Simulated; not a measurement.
# Te2Pd monolayer (2H) under uniaxial strain along a, the zigzag direction, with the width clamped, part 2 of 2

Aim: how do the optical modes of Te2Pd monolayer (2H) shift and split under this strain?

DFT LDA, scalar-relativistic, plane waves, PAW; PAW set soft_1.

So far. Step 4 (Tight relaxation): The largest force component left is 0.036 meV/Å, within the tolerances set.

**5. Modes at rest**

The force constants come from the linear response of the density to a displacement.

The modes at rest are the reference of the series.

input.yaml

```yaml
crystal:
  lattice:
    - [3.7503792358, 0.0, 0.0]
    - [-1.8751896179, 3.2479236921, 0.0]
    - [0.0, 0.0, 31.0]
  atoms:
    - { symbol: Pd, position: [0.3333333333, 0.6666666667, 0.3225806452] }
    - { symbol: Te, position: [0.6666666667, 0.3333333333, 0.3726084385] }
    - { symbol: Te, position: [0.6666666667, 0.3333333333, 0.2725528518] }
  periodic: [true, true, false]
kpoints:
  mp_grid: { grid: [15, 15, 1] }
hamiltonian:
  xc: lda
  pseudopotentials: { kind: paw, paw: { folder: soft_1 }, xc_functional: pbe }
scf:
  occupations: { method: methfessel_paxton, width: 0.2 }
output:
  eigenvalues: true
phonons:
  method: dfpt
```

Started as:

```bash
$ dft run input.yaml --threads 4 --pin off --max-ram 16384MiB --backend cpu --events-out ev --progress --plain --runs-dir out
```

Numbers of over 12 decimals in the logs are rounded to 6 here.

The log of the run:

```text
Warning: crystal.symmetry: narrowed to the stabiliser of the run's FFT grids — unitary ops 12 → 6. A phonons.method: dfpt run fills in the rows of the dynamical matrix that it does not solve by its symmetry operations, which is exact only for operations that map its FFT grids onto themselves: filled in by any other, the frequencies could depend on the order in which like atoms are typed, or, by more than the grids' own error, on where the crystal sits among the grids' points. Excluded: 6 operations. The run can therefore solve more perturbations, solve them on more k-points, or both, and cost more. [rest of the remark cut]
[...]
Crystal: 3 atoms, lattice volume = 377.609 Å³
Basis set: ecut = 420 eV, 7411 PW (Γ), exchange–correlation on 54×54×432 points (8 copies of the dense FFT grid, shifted against one another)
Bands: 30, of which v1, the nominal top of the filled ones, is band 25 counted from 1 (24 counted from 0)
Symmetry: 12 space group operations
k-points: 64 of 225 (irreducible under 2 space group operations, time reversal used)
[...]
SCF iter   1: F=—  HF=-20502.262262 eV  |F-HF|=—  |Δ(HF+E_count)|=         —  Δρ=6.16e-2  dr2=2.21e1  ethr=3.10e-3  ⟨swp⟩=16.5  Hψ=14388  notcnv=0
[...]
SCF iter  13: F=-20499.276170 eV  HF=-20499.276170 eV  |F-HF|=3.27e-11  |Δ(HF+E_count)|=  7.49e-10  S|Δr|=    0.00e0  Δρ=2.34e-8  dr2=2.64e-12  ethr=1.00e-12  ⟨swp⟩=17.7  Hψ=15486  notcnv=0
SCF 1 converged in 13 iterations: F = -20499.276170 eV  dr2 = 2.64e-12
[...]
DFPT response loops at Γ: preconditioner auto → none (partly filled bands, converged f_vac=0.766); β = 0.50; Broyden in place of MSR1
SCF converged after 13 iterations
[...]
Free energy (F): -20499.276170 eV
[...]
Internal energy: -20499.268836 eV  (E = F + TS)
E sigma→0 (E₀):  -20499.274336 eV
Entropy (-TS):   -0.007334 eV (-2.445 meV/atom)
Fermi energy:    -4.515482 eV
[...]
--- Band table (eV; the first three rows and the last of 64) ---
  k-point 0: bands = [... 21 lower, -7.1524, -5.8121, -3.3156, -3.3156, -3.1550, -3.1550, -0.9724 (-0.9727°), -0.3714, ... 1 higher]
  k-point 1: bands = [... 21 lower, -7.1737, -5.7402, -3.6924, -3.4528, -3.4515, -3.1552, -0.8265 (-0.8270°), -0.3032, ... 1 higher]
  k-point 2: bands = [... 21 lower, -7.2490, -5.5722, -4.4552, -4.0958, -3.8104, -3.1564, -0.5947 (-0.5953°), -0.1141, ... 1 higher]
  k-point 63: bands = [... 21 lower, -7.8957, -6.9074, -6.8477, -5.9304, -4.4269, -3.3414, -0.5616, 1.1490, ... 1 higher]
  ° read free of the cell's end (the report's vacuum.weakly_bound_levels)
--- Phonons (Γ-DFPT): 6 representative perturbations + reference, on 64 of 225 k-points (Σ response iterations 28) ---
  ASR residual: 3.252e-5 → 0.000e0 eV/Å²; symmetrization residual: 1.568e-5 eV/Å²
  The last average, over the group as it would stand without the narrowing to the FFT grids, took up to 5.806e-6 eV/Å² of the zone centre's force constants
  ASR residual per site (eV/Å²): 3.25e-5 1.77e-5 1.87e-5
  Γ frequencies (cm⁻¹): 0.00 0.00 0.00 97.62 97.62 149.35 157.29 158.46 158.46
  non-analytic LO–TO correction: not included (Born effective charges unavailable; polar crystals: no LO–TO splitting at Γ)
```

The job ended after 3.4 min (4 threads of Arm Neoverse V1, shared host; peak memory 2.2 GiB; 13 min of CPU time).

This step gave:

* sum-rule residual before enforcement: 3.25e-5 eV/Å²
* point group: -6m2
* highest optical mode at the zone centre (no LO-TO term): 158.5 cm⁻¹
* lowest optical zone-centre mode: 97.62 cm⁻¹

Patterns of degenerate modes are one choice out of their space. The modes at Γ (shares of kinetic energy by element, %):

| mode | frequency (cm⁻¹) | symmetry | Pd % | Te % |
| --- | --- | --- | --- | --- |
| 1 | 0.0 | acoustic | 29 | 71 |
| 2 | 0.0 | acoustic | 29 | 71 |
| 3 | 0.0 | acoustic | 29 | 71 |
| 4 | 97.6 | E'' | 0 | 100 |
| 5 | 97.6 | E'' | 0 | 100 |
| 6 | 149.3 | A1' | 0 | 100 |
| 7 | 157.3 | A2'' | 71 | 29 |
| 8 | 158.5 | E' | 71 | 29 |
| 9 | 158.5 | E' | 71 | 29 |

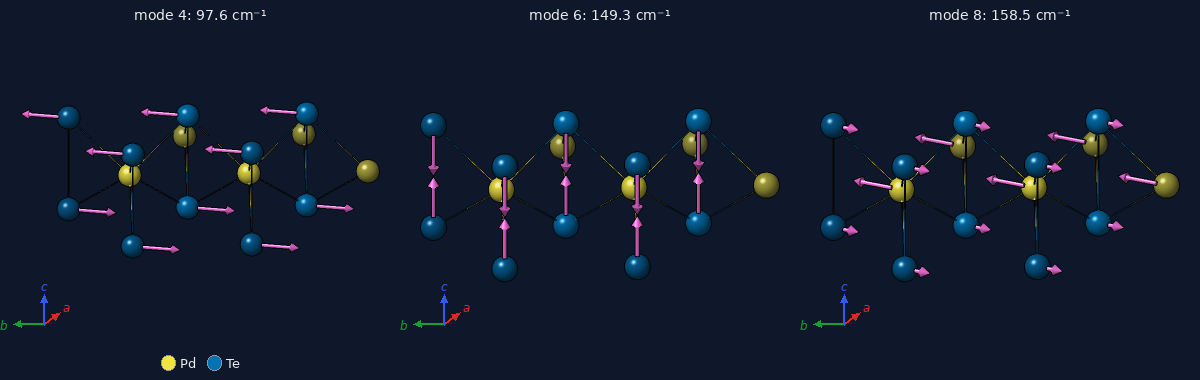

Displacement patterns of modes 4, 6 and 8 at Γ; arrows are exaggerated. 1×2×1 cells are drawn. Some periodic images of atoms are drawn too.

Before it was imposed, the acoustic sum rule was missed by 3.3e-5 eV/Å². Small misses are needed for a sound result but don't prove that mesh and cutoff are converged. The lowest optical mode is real, 97.6 cm⁻¹.

**6. Relaxation of a member: uniaxial strain of +5 % along a, the zigzag direction, with the width clamped**

The cell takes a uniaxial strain of +5 % along a, the zigzag direction, with the width clamped. The cell is held, and the atoms relax in it.

input.yaml, the sections that differ from step 5:

```yaml
crystal:
  lattice:
    - [3.9378981978, 0.0, 0.0]
    - [-1.9689490989, 3.2479236921, 0.0]
    - [0.0, 0.0, 31.0]
  atoms:
    - { symbol: Pd, position: [0.3282097917, 0.6564195834, 0.3225806452] }
    - { symbol: Te, position: [0.6692284375, 0.338456875, 0.3709544851] }
    - { symbol: Te, position: [0.6692284375, 0.338456875, 0.2742068052] }
  periodic: [true, true, false]
output:
  forces: true
  stress: true
  eigenvalues: true
relax:
  adjacent_minimum: "off"
  f_tol: 0.001
  max_steps: 60
# kpoints, hamiltonian, scf: as in step 5
# phonons: removed
```

The log of the run:

```text
[...]
--- Relaxed structure (5 steps of the walk, 4 accepted, 0 SCFs on fresh bases) ---
  F+E_penalty+E_count = -20499.25621924 eV   max|allowed force component| = 7.918e-6 eV/Å
  cell:  # Å, volume = 396.4898 Å³
    - [3.9378981978, 0.0, 0.0]
    - [-1.9689490989, 3.2479236921, 0.0]
    - [0.0, 0.0, 31.0]
  atoms:
    - { symbol: Pd, position: [0.327071, 0.654142, 0.322581] }
    - { symbol: Te, position: [0.669798, 0.339596, 0.370532] }
    - { symbol: Te, position: [0.669798, 0.339596, 0.274630] }
[key lines of the parts left out:]
SCF converged after 4 iterations
Free energy (F): -20499.256219 eV
Fermi energy:    -4.335683 eV
P = ½ c Tr σ = -0.4449 N/m
```

It took 1.8 min on 4 threads; peak memory 1 GiB.

The steps of the relaxation:

| step | energy less that of the first step (eV) | largest force component (eV/Å) |
| --- | --- | --- |
| 1 | 0.0000 | 0.1255 |
| 2 | 0.0027 | 0.2236 |
| 3 | -0.0020 | 0.0197 |
| 4 | -0.0020 | 0.0016 |
| 5 | -0.0020 | 0.0000 |

Relaxation step 2 was tried and not accepted.

Forces are held to the 4 operations that the run works with; a distortion that breaks them can't arise in this run.

The atoms that moved most (Å):

| atom | dx | dy | dz | length |
| --- | --- | --- | --- | --- |
| Te2 | 0.000 | 0.004 | -0.013 | 0.014 |
| Te3 | 0.000 | 0.004 | 0.013 | 0.014 |
| Pd1 | 0.000 | -0.007 | 0.000 | 0.007 |

Final coordinates:

```
Pd Te
1.0
     3.93790    0.00000    0.00000
    -1.96895    3.24792    0.00000
     0.00000    0.00000   31.00000
Pd Te
1 2
Direct
  0.32707 0.65414 0.32258
  0.66980 0.33960 0.37053
  0.66980 0.33960 0.27463
```

Numbers from this step:

```yaml
area_per_atom: 4.263 Å²
```

The largest force component left is 0.0079 meV/Å.

**7. Zone-centre modes of the member: uniaxial strain of +5 % along a, the zigzag direction, with the width clamped**

The zone-centre modes follow for uniaxial strain of +5 % along a, the zigzag direction, with the width clamped.

input.yaml, the sections that differ from step 6:

```yaml
crystal:
  lattice:
    - [3.9378981978, 0.0, 0.0]
    - [-1.9689490989, 3.2479236921, 0.0]
    - [0.0, 0.0, 31.0]
  atoms:
    - { symbol: Pd, position: [0.3270707931, 0.6541415862, 0.3225806452] }
    - { symbol: Te, position: [0.6697979368, 0.3395958736, 0.3705316101] }
    - { symbol: Te, position: [0.6697979368, 0.3395958736, 0.2746296802] }
  periodic: [true, true, false]
output:
  eigenvalues: true
phonons:
  method: dfpt
# kpoints, hamiltonian, scf: as in step 6
# relax: removed
```

The log of the run:

```text
[...]
Crystal: 3 atoms, lattice volume = 396.490 Å³
Basis set: ecut = 420 eV, 7823 PW (Γ), exchange–correlation on 54×54×432 points (8 copies of the dense FFT grid, shifted against one another)
Bands: 30, of which v1, the nominal top of the filled ones, is band 25 counted from 1 (24 counted from 0)
Symmetry: 4 space group operations
k-points: 64 of 225 (irreducible under 2 space group operations, time reversal used)
[...]
SCF iter   1: F=—  HF=-20502.176259 eV  |F-HF|=—  |Δ(HF+E_count)|=         —  Δρ=6.00e-2  dr2=2.19e1  ethr=3.10e-3  ⟨swp⟩=16.4  Hψ=14372  notcnv=0
[...]
SCF iter  14: F=-20499.256198 eV  HF=-20499.256198 eV  |F-HF|=3.93e-10  |Δ(HF+E_count)|=   2.21e-9  S|Δr|=    0.00e0  Δρ=2.59e-8  dr2=3.97e-12  ethr=1.00e-12  ⟨swp⟩=16.5  Hψ=15197  notcnv=0
SCF 1 converged in 14 iterations: F = -20499.256198 eV  dr2 = 3.97e-12
[...]
SCF converged after 14 iterations
[...]
Free energy (F): -20499.256198 eV
[...]
Internal energy: -20499.247669 eV  (E = F + TS)
E sigma→0 (E₀):  -20499.254066 eV
Entropy (-TS):   -0.008528 eV (-2.843 meV/atom)
Fermi energy:    -4.335746 eV
[...]
--- Band table (eV; the first three rows and the last of 64) ---
  k-point 0: bands = [... 21 lower, -6.8630, -5.2955, -3.6718, -3.2940, -3.2491, -3.1946, -1.0839 (-1.0840°), -0.5108, ... 1 higher]
  k-point 1: bands = [... 21 lower, -6.8846, -5.2311, -3.8069, -3.6416, -3.4693, -3.2483, -0.8474 (-0.8477°), -0.3672, ... 1 higher]
  k-point 2: bands = [... 21 lower, -6.9600, -5.0853, -4.3355, -4.1589, -4.0589, -3.2469, -0.5561 (-0.5567°), -0.0619, ... 1 higher]
  k-point 63: bands = [... 21 lower, -7.8369, -6.9860, -6.6481, -5.8503, -4.2584, -3.1572, -0.3624, 1.2515, ... 1 higher]
  ° read free of the cell's end (the report's vacuum.weakly_bound_levels)
[...]
ASR residual: 6.704e-5 → 0.000e0 eV/Å²; symmetrization residual: 3.298e-5 eV/Å²
[...]
ASR residual per site (eV/Å²): 6.70e-5 1.34e-5 1.58e-5
  Γ frequencies (cm⁻¹): 0.00 0.00 0.00 95.83 98.49 145.58 147.88 154.95 158.00
[...]
```

It took 5.3 min on 4 threads; peak memory 2.4 GiB; 21 min of CPU time.

Numbers from this step:

```
sum-rule residual before enforcement                    : 6.70e-5 eV/Å²
point group                                             : mm2
highest optical mode at the zone centre (no LO-TO term) : 158 cm⁻¹
lowest optical zone-centre mode                         : 95.83 cm⁻¹
```

Patterns of degenerate modes are one choice out of their space. Modes at Γ, with each element's share of the kinetic energy:

| mode | frequency (cm⁻¹) | symmetry | Pd % | Te % |
| --- | --- | --- | --- | --- |
| 1 | 0.0 | acoustic | 29 | 71 |
| 2 | 0.0 | acoustic | 29 | 71 |
| 3 | 0.0 | acoustic | 29 | 71 |
| 4 | 95.8 | B1 | 0 | 100 |
| 5 | 98.5 | A2 | 0 | 100 |
| 6 | 145.6 | A1 | 1 | 99 |
| 7 | 147.9 | B1 | 70 | 30 |
| 8 | 154.9 | A1 | 70 | 30 |
| 9 | 158.0 | B2 | 71 | 29 |

The lowest optical mode is real, 95.8 cm⁻¹, and the highest lies at 158.0 cm⁻¹.

**8. A member of the series: uniaxial strain of -3 % along a, the zigzag direction, with the width clamped**

The cell takes a uniaxial strain of -3 % along a, the zigzag direction, with the width clamped. The cell is held, and the atoms relax in it.

input.yaml, the sections that differ from step 7:

```yaml
crystal:
  lattice:
    - [3.6378678587, 0.0, 0.0]
    - [-1.8189339293, 3.2479236921, 0.0]
    - [0.0, 0.0, 31.0]
  atoms:
    - { symbol: Pd, position: [0.3357573327, 0.6715146654, 0.3225806452] }
    - { symbol: Te, position: [0.665454667, 0.3309093339, 0.3734469824] }
    - { symbol: Te, position: [0.665454667, 0.3309093339, 0.2717143079] }
  periodic: [true, true, false]
output:
  forces: true
  stress: true
  eigenvalues: true
relax:
  adjacent_minimum: "off"
  f_tol: 0.001
  max_steps: 60
# kpoints, hamiltonian, scf: as in step 7
# phonons: removed
```

The log of the run:

```text
[...]
Crystal: 3 atoms, lattice volume = 366.281 Å³
Basis set: ecut = 420 eV, 7155 PW (Γ)
Bands: 30, of which v1, the nominal top of the filled ones, is band 25 counted from 1 (24 counted from 0)
Symmetry: 4 space group operations
[...]
k-points: 64 of 225 (time reversal used)
[...]
F+E_penalty+E_count = -20499.26850225 eV   max|allowed force component| = 1.783e-4 eV/Å
  cell:  # Å, volume = 366.2810 Å³
    - [3.6378678587, -2.8001521668518798e-11, 0.0]
    - [-1.818933929325, 3.247924, 0.0]
    - [0.0, 0.0, 31.0]
  atoms:
    - { symbol: Pd, position: [0.337053, 0.674107, 0.322581] }
    - { symbol: Te, position: [0.664807, 0.329613, 0.373955] }
    - { symbol: Te, position: [0.664807, 0.329613, 0.271206] }
[key lines of the parts left out:]
SCF converged after 4 iterations
Free energy (F): -20499.268502 eV
Fermi energy:    -4.601644 eV
P = ½ c Tr σ = 0.2758 N/m
```

Wall time 1.7 min (4 threads); peak memory 0.97 GiB.

Step by step:

| step | energy less that of the first step (eV) | largest force component (eV/Å) |
| --- | --- | --- |
| 1 | 0.0000 | 0.1416 |
| 2 | 0.0007 | 0.1655 |
| 3 | -0.0027 | 0.0270 |
| 4 | -0.0028 | 0.0002 |
| 5 | -0.0028 | 0.0002 |

Relaxation step 2 was tried and not accepted.

Forces are held to the 4 operations that the run works with; a distortion that breaks them can't arise in this run.

The atoms that moved most (Å):

| atom | dx | dy | dz | length |
| --- | --- | --- | --- | --- |
| Te3 | 0.000 | -0.004 | -0.016 | 0.016 |
| Te2 | 0.000 | -0.004 | 0.016 | 0.016 |
| Pd1 | 0.000 | 0.008 | 0.000 | 0.008 |

Final coordinates:

```cif
data_structure
_symmetry_space_group_name_H-M 'P 1'
_symmetry_Int_Tables_number 1
_cell_length_a 3.6379
_cell_length_b 3.7226
_cell_length_c 31.0000
_cell_angle_alpha 90.000
_cell_angle_beta 90.000
_cell_angle_gamma 119.250
_cell_volume 366.28
loop_
_atom_site_label
_atom_site_type_symbol
_atom_site_fract_x
_atom_site_fract_y
_atom_site_fract_z
_atom_site_occupancy
Pd1 Pd 0.33705 0.67411 0.32258 1
Te2 Te 0.66481 0.32961 0.37395 1
Te3 Te 0.66481 0.32961 0.27121 1
```

Numbers from this step:

```yaml
area_per_atom: 3.939 Å²
```

The largest force component left is 0.18 meV/Å.

**9. Modes of this member: uniaxial strain of -3 % along a, the zigzag direction, with the width clamped**

The zone-centre modes follow for uniaxial strain of -3 % along a, the zigzag direction, with the width clamped.

input.yaml, the sections that differ from step 8:

```yaml
crystal:
  lattice:
    - [3.6378678587, 0.0, 0.0]
    - [-1.8189339293, 3.2479236921, 0.0]
    - [0.0, 0.0, 31.0]
  atoms:
    - { symbol: Pd, position: [0.337053331, 0.6741066621, 0.3225806452] }
    - { symbol: Te, position: [0.6648066678, 0.3296133356, 0.3739548383] }
    - { symbol: Te, position: [0.6648066678, 0.3296133356, 0.271206452] }
  periodic: [true, true, false]
output:
  eigenvalues: true
phonons:
  method: dfpt
# kpoints, hamiltonian, scf: as in step 8
# relax: removed
```

The log of the run:

```text
[...]
Crystal: 3 atoms, lattice volume = 366.281 Å³
Basis set: ecut = 420 eV, 7155 PW (Γ), exchange–correlation on 50×50×432 points (8 copies of the dense FFT grid, shifted against one another)
Bands: 30, of which v1, the nominal top of the filled ones, is band 25 counted from 1 (24 counted from 0)
Symmetry: 4 space group operations
[...]
k-point 63: bands = [... 21 lower, -7.8565, -7.0437, -6.6894, -5.9416, -4.5142, -3.4179, -0.6628, 1.1041, ... 1 higher]
  ° read free of the cell's end (the report's vacuum.weakly_bound_levels)
[...]
ASR residual: 8.896e-5 → 0.000e0 eV/Å²; symmetrization residual: 1.430e-5 eV/Å²
[...]
ASR residual per site (eV/Å²): 8.90e-5 4.33e-5 3.03e-5
  Γ frequencies (cm⁻¹): 0.00 0.00 0.00 94.44 97.13 134.76 155.57 157.03 157.82
[...]
[key lines of the parts left out:]
SCF converged after 14 iterations
Free energy (F): -20499.268473 eV
Fermi energy:    -4.601678 eV
```

The job ended after 5 min (4 threads; peak memory 2.2 GiB).

This step gave:

- sum-rule residual before enforcement: 8.90e-5 eV/Å²
- highest optical mode at the zone centre (no LO-TO term): 157.8 cm⁻¹
- lowest optical zone-centre mode: 94.44 cm⁻¹

Patterns of degenerate modes are one choice out of their space. Modes at Γ, with each element's share of the kinetic energy:

| mode | frequency (cm⁻¹) | symmetry | Pd % | Te % |
| --- | --- | --- | --- | --- |
| 1 | 0.0 | acoustic | 29 | 71 |
| 2 | 0.0 | acoustic | 29 | 71 |
| 3 | 0.0 | acoustic | 29 | 71 |
| 4 | 94.4 | A2 | 0 | 100 |
| 5 | 97.1 | B1 | 0 | 100 |
| 6 | 134.8 | A1 | 0 | 100 |
| 7 | 155.6 | B2 | 71 | 29 |
| 8 | 157.0 | B1 | 71 | 29 |
| 9 | 157.8 | A1 | 71 | 29 |

The lowest optical mode is real, 94.4 cm⁻¹, and the highest lies at 157.8 cm⁻¹.

**10. All members side by side**

The members are set side by side, also those not shown above.

Energies are extrapolated to zero smearing, and E0 is that at rest; the cell is clamped and the atoms are relaxed; all runs use 15×15×1 k points and Methfessel-Paxton smearing of 0.2 eV. State of the crystal along the series:

| strain (%) | E - E0 (meV/atom) |
| --- | --- |
| -3 | 2.78 |
| -2 | 1.644 |
| -1 | 0.4848 |
| 0 | 0 |
| 1 | 0.4778 |
| 2 | 1.605 |
| 3 | 3.027 |
| 4 | 4.705 |
| 5 | 6.759 |

Optical modes are counted from below at rest and tracked from member to member by their patterns, and modes that stay within 0.3 cm⁻¹ of each other stand once; labels, where given, are those at rest, then, where named, those of the strained cell; the cell is clamped and the atoms are relaxed; all runs use 15×15×1 k points and Methfessel-Paxton smearing of 0.2 eV. Optical modes along the series:

| strain (%) | optical mode 1 E'' single part (cm⁻¹) | optical mode 2 E'' to A2 single part (cm⁻¹) | optical mode 3 A1' to A1 (cm⁻¹) | optical mode 4 A2'' (cm⁻¹) | optical mode 5 E' single part (cm⁻¹) | optical mode 6 E' to A1 single part (cm⁻¹) |
| --- | --- | --- | --- | --- | --- | --- |
| -3 | 97.13 | 94.44 | 134.8 | 157 | 155.6 | 157.8 |
| -2 | 97.58 | 96.02 | 137.7 | 157.5 | 158.4 | 158.9 |
| -1 | 97.75 | 97.27 | 144.6 | 157.7 | 159.8 | 159.4 |
| 0 | 97.62 | 97.62 | 149.3 | 157.3 | 158.5 | 158.5 |
| 1 | 97.35 | 97.63 | 148.2 | 156.3 | 156.9 | 156.9 |
| 2 | 96.98 | 97.93 | 144.9 | 154.9 | 156.8 | 155.9 |
| 3 | 96.57 | 98.43 | 143.6 | 153 | 157.7 | 155.2 |
| 4 | 96.17 | 98.67 | 144.2 | 150.6 | 158.1 | 154.9 |
| 5 | 95.83 | 98.49 | 145.6 | 147.9 | 158 | 154.9 |

Value and slope at zero strain of a cubic (a lower polynomial where under five rows exist) through the rows within 2 % of rest. Slopes at rest:

| mode | frequency (cm⁻¹) | shift per percent of strain (cm⁻¹) |
| --- | --- | --- |
| optical mode 1 E'' single part | 97.6 | -0.22 |
| optical mode 2 E'' to A2 single part | 97.6 | 0.08 |
| optical mode 3 A1' to A1 | 148.7 | 1.8 |
| optical mode 4 A2'' | 157.3 | -0.66 |
| optical mode 5 E' single part | 158.5 | -1.82 |
| optical mode 6 E' to A1 single part | 158.4 | -1.39 |

**11. What came out**

| Property | Result |
| --- | --- |
| members | 9 |
| highest optical mode at the zone centre (no LO-TO term), at rest | 158.5 cm⁻¹ |
| optical mode 3 A1' to A1, shift per percent | 1.80 cm⁻¹ |
| optical mode 4 A2'', shift per percent | -0.66 cm⁻¹ |
| optical mode 5 E' single part, shift per percent | -1.82 cm⁻¹ |
| optical mode 6 E' to A1 single part, shift per percent | -1.39 cm⁻¹ |

**Reading.** The strain lowers the symmetry: the level at 158.5 cm⁻¹ splits, into 158.0 and 154.9 cm⁻¹ at +5 %. Within 2 % of rest several modes bend away from a straight line, so single slopes hold only near rest. The width is clamped, so the contraction across the strain that a free sheet shows is left out. These are harmonic frequencies at zero temperature: anharmonic shifts, linewidths and thermal expansion are left out. Spin-orbit coupling is left out, which can matter for the heavy elements here. With no gap, or one that is small against the smearing, the frequencies hang on the k mesh and the smearing, most of all near Kohn anomalies. A semilocal functional can close a gap that the real compound would have, so the metallic treatment may be an artefact of the level. The starting cell was built on a prototype and not taken from a measurement. The PAW files were made for PBE; the program adapts parts of them to the functional of the run, but their partial waves stay those of PBE, an approximation that was not tested in this session. Only the zone centre was solved, so an instability at another wavevector cannot show here.

[Logs are printed without paths, hosts, clocks, repeated set-up lines and the standing remarks that a program may print on its own settings, such as how far it seeks lower states.]

[Hosts, paths, dates, database ids (printed as entryN), source tags and the programs' standing remarks are cut or masked in the printed files.]
